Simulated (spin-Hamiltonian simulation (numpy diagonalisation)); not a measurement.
# Angular dependence of the EPR lines of low-spin Co²⁺

Each point is a computed resonance of low-spin Co²⁺ at 34 GHz for one direction of the field in the zy plane; larger points absorb more strongly. Spin S = 1/2; g⊥ = 2.4321 and g∥ = 2.0168; A(⁵⁹Co) = 85.8, 148 and 276 MHz along x, y and z.

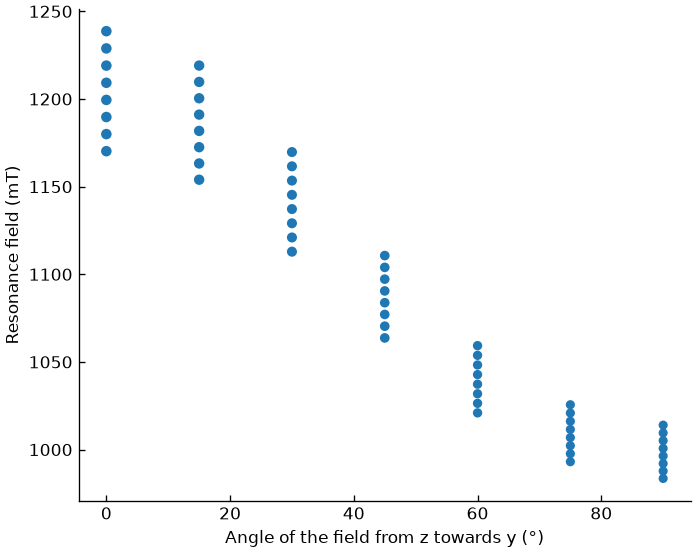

The ⁵⁹Co nucleus, with spin 7/2, splits the resonance into eight. With the field along z the lines run from 1170.2 to 1238.7 mT, so |A| = g μ_B ΔB/h = 276 MHz for a mean step of 9.78 mT. With the field along y the lines run from 983.5 to 1014.0 mT, so |A| = g μ_B ΔB/h = 148 MHz for a mean step of 4.35 mT.
